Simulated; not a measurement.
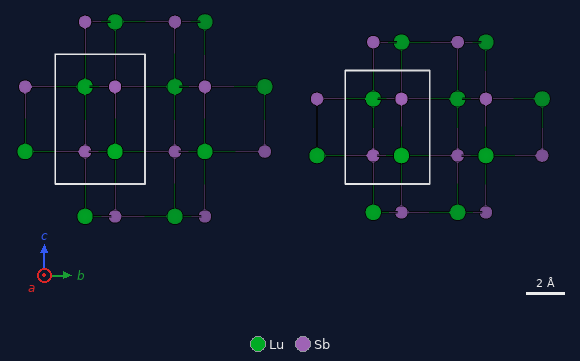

Two geometries of crystalline LuSb (built on the h-MgO (five-fold) type), drawn at one scale. One is the start of a relaxation, the other its converged end. Style: ball-and-stick. Shown: the cell of the calculation, repeated 1 × 2 × 1 with one cell outlined, along the a axis.

Theory: DFT, PBE, plane waves, PAW. Set-up: plane-wave cutoff 420 eV; k-point mesh 6 × 6 × 4; occupations fermi dirac; smearing width 0.02 eV; no spin polarisation; cell and atoms relaxed; force threshold 0.005 eV/Å.

Question: Which one is relaxed?

Answer: The right one is the relaxed one. Over 4 accepted moves (5 points after the start) the energy falls by 1.257 eV per cell of the calculation. All forces vanish by symmetry, so only the cell relaxes. Pressure: −7.02 GPa at the start and 0.00 GPa at the end. The SCF was repeated once at an unchanged geometry on a basis and grid sized afresh for the cell, which shifted the energy by 4.4 meV per cell of the calculation at most. No atom moves by more than 0.005 Å relative to the cell. The drawn cell changes as follows: a = b 5.520 → 5.188 Å (−6.0 %), c 6.900 → 6.038 Å (−12.5 %); the volume changes by −22.7 %. Among the contacts that change: Lu–Sb 3.450 → 3.019 Å, Lu–Sb 3.187 → 2.995 Å. The space group stays P6_3/mmc (No. 194).

Time and hardware: the PBE relaxation behind this (4 atoms in its input) took 39 s (wall time) on 2 threads (processor not recorded). The program was a development build.
